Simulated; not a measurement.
# What a change does: single-point calculation on C3H9S3Tm

System: C3H9S3Tm (Tm(SMe)3), charge −1, multiplicity 2.
Method of the first run: UKS PBE0-D4/def2-TZVP.

The geometry comes from this level: PBE-D4/def2-SVP. Text and figures count atoms from 1; the logs count them from 0 in places.

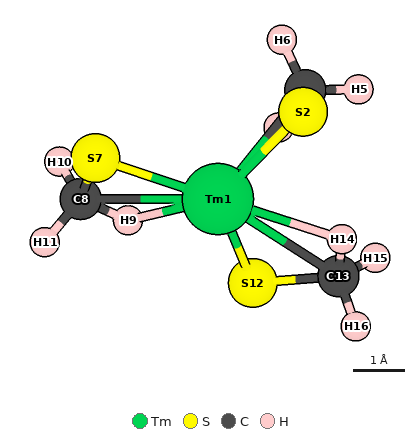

The structure as given in the input (ball-and-stick view, seen at a tilt; atoms are numbered from 1 in the order of the input). Sticks mark near contacts.

**Input file, the first run**
```yaml
crystal:
  periodic: [false, false, false]
  atoms:
    - {symbol: Tm, position_ang: [0.169849, 0.773137, 0.753199]}
    - {symbol: S, position_ang: [2.664313, 0.158541, 0.695381]}
    - {symbol: C, position_ang: [2.083853, -0.632175, -0.861119]}
    - {symbol: H, position_ang: [0.962015, -0.666962, -0.998020]}
    - {symbol: H, position_ang: [2.394969, -1.695177, -0.893390]}
    - {symbol: H, position_ang: [2.498719, -0.108680, -1.744384]}
    - {symbol: S, position_ang: [-0.240288, 3.120894, -0.153035]}
    - {symbol: C, position_ang: [-1.785304, 2.420356, -0.870491]}
    - {symbol: H, position_ang: [-1.897728, 1.312244, -0.724994]}
    - {symbol: H, position_ang: [-1.809007, 2.600545, -1.963036]}
    - {symbol: H, position_ang: [-2.678388, 2.887038, -0.410036]}
    - {symbol: S, position_ang: [-1.642080, -1.042539, 0.657563]}
    - {symbol: C, position_ang: [-0.390243, -2.102244, 1.493891]}
    - {symbol: H, position_ang: [0.603146, -1.597321, 1.651362]}
    - {symbol: H, position_ang: [-0.176706, -2.999911, 0.879794]}
    - {symbol: H, position_ang: [-0.757110, -2.427765, 2.487295]}
basis:
  gaussian: {orbitals: def2-TZVP, initial_orbitals: start.molden}
total_charge: -1
magnetization: {spin_polarized: true, initial_magnetization: 1}
hamiltonian: {xc: pbe0, dispersion: d4}
scf: {omitted_lower_state_checks: [starts]}
output: {orbitals: {seedname: orbitals}}
```

Command:
```bash
dft run in.yaml --threads 4 --pin off --events-out ev --progress --plain --max-ram 9574MiB
```

Hardware: 4 threads of Arm Neoverse V1, 23 GiB of memory available, shared host.

**Output (the first run)**
```
Functional definition: PBE0
  parameter a = 0.25
  parameter kappa = 0.804
  parameter beta = 0.06672455060314922
  exchange = (1 - a)*pbe_x(kappa = kappa, mu = beta*pi^2/3) + a*exact_x
  correlation = pbe_c(beta = beta)
these checks for a lower state are left out or cut short: starts
2555 factors; their error is unknown
mean field evaluation 1: about -65292.9006 eV, gradient 1.2e2 eV
mean field evaluation 2: about -65296.9398 eV, gradient 5.1e0 eV
mean field evaluation 4: about -65297.1154 eV, gradient 1.3e-1 eV
mean field evaluation 8: about -65297.2463 eV, gradient 4.0e-2 eV
mean field evaluation 16: about -65297.2465 eV, gradient 3.2e-5 eV
mean field -65297.24646621 eV, -2399.6295475700 hartree, gradient 2.9e-6 eV, S^2 0.757826; 0 other end points of the search recorded, 0 dependent functions left out
reference -65297.24652372 eV, -2399.6295496832 hartree; 59, 58 occupied and 295, 296 virtual orbitals, 2555 factors
Total energy: -65297.67648394 eV, -2399.6453504298 hartree
Checks for a lower state left out: starts
```

The second run used a changed input.

**The two runs side by side**

```tsv
quantity	the first run	the second run
outcome	converged	converged
total energy (hartree)	−2399.645350	−2399.054571
HOMO (eV)	0.06	0.62
LUMO (eV)	2.70	2.86
⟨S²⟩	0.758	0.783
basis functions	354	222
wall time (shared host)	6.9 min	3.2 min
```

What was changed in the input?

The change (lines with − go, lines with + come):
```diff
-  gaussian: {orbitals: def2-TZVP, initial_orbitals: start.molden}
+  gaussian: {orbitals: def2-SVP}
-scf: {omitted_lower_state_checks: [starts]}
```

The total energy of the second run is 370.7 kcal/mol higher, which measures the change of settings and not a stability. The HOMO goes from 0.06 to 0.62 eV. The LUMO goes from 2.70 to 2.86 eV. The basis functions go from 354 to 222. On the same kind of shared host the second run took about 0.45 times as long.

**Output (the second run)**
```
Functional definition: PBE0
  parameter a = 0.25
  parameter kappa = 0.804
  parameter beta = 0.06672455060314922
  exchange = (1 - a)*pbe_x(kappa = kappa, mu = beta*pi^2/3) + a*exact_x
  correlation = pbe_c(beta = beta)
1969 factors; integrals over basis functions are off by at most 1.3e-3 eV
mean field evaluation 1: about -62850.5035 eV, gradient 8.7e2 eV
mean field evaluation 2: about -47548.0687 eV, gradient 2.6e3 eV
mean field evaluation 4: about -52412.7451 eV, gradient 2.5e3 eV
mean field evaluation 8: about -65041.8839 eV, gradient 3.1e2 eV
mean field evaluation 16: about -65281.1695 eV, gradient 4.1e-1 eV
mean field evaluation 32: about -65281.1346 eV, gradient 2.7e0 eV
mean field evaluation 64: about -65281.1595 eV, gradient 2.2e-1 eV
mean field -65281.17054137 eV, -2399.0387682285 hartree, gradient 7.3e-6 eV, S^2 0.782878; 6 other end points of the search recorded, 0 dependent functions left out
reference -65281.17060786 eV, -2399.0387706723 hartree; 59, 58 occupied and 163, 164 virtual orbitals, 1969 factors
Total energy: -65281.60056808 eV, -2399.0545714189 hartree
```

For both runs: The highest filled orbital lies above zero: either the extra electron isn't bound at this level, or the self-interaction error of the functional lifts the level.
